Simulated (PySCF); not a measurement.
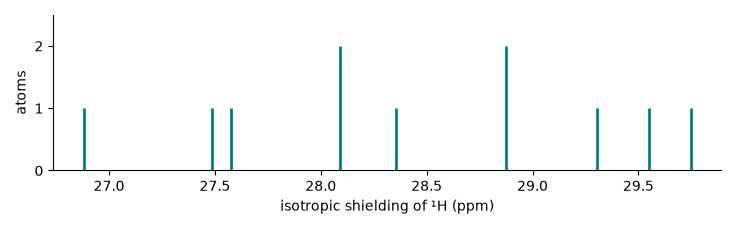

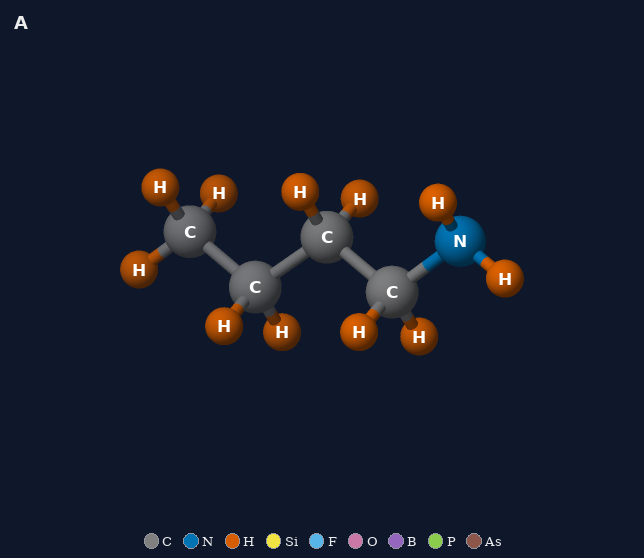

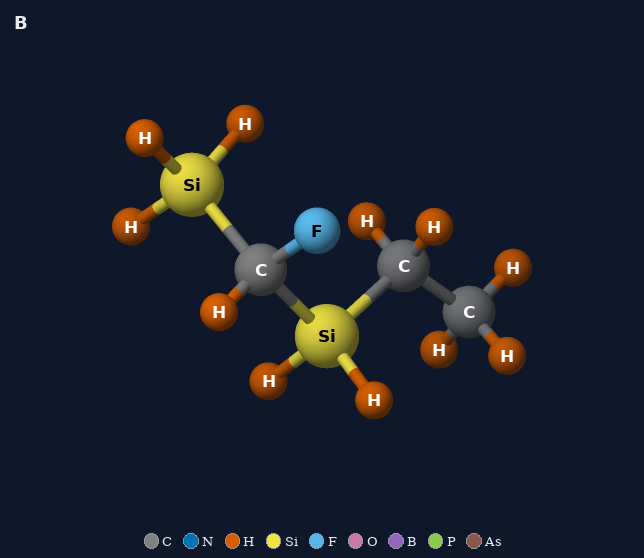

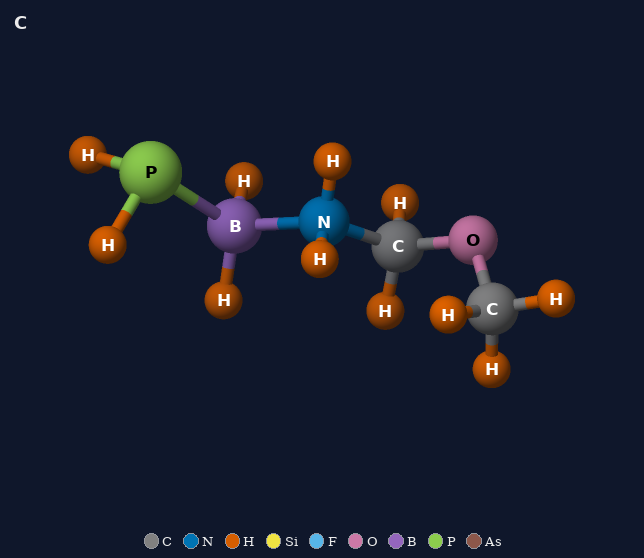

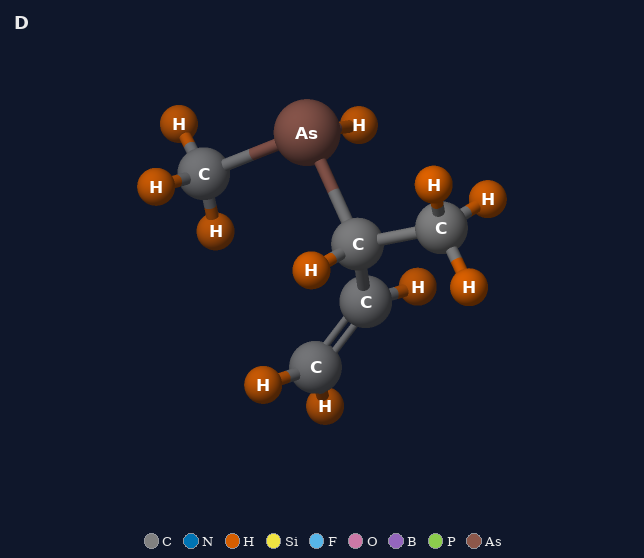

The sticks are computed shieldings of one of the molecules, for one fixed geometry (PBE0-D3(BJ)/def2-SVP) with near-equal lines merged to their mean. Low shielding means a high chemical shift. Method: GIAO B3LYP/pcSseg-1 NMR shielding, non-relativistic, gas phase (PySCF 2.14.0).

Question: Which molecule gives this pattern?

Answer: C, `COC[NH2+][BH2-]P`. Its 11 H atoms give lines at 26.88, 27.49, 27.58, 28.09 (2 atoms), 28.36, 28.88 (2 atoms), 29.30, 29.55, 29.75 ppm.

Timing: 4 timed runs behind this (B3LYP/pcSseg-1 NMR shielding; inputs of 16 to 17 atoms) took 17 to 30 s of wall time each, on one thread (processor not recorded).
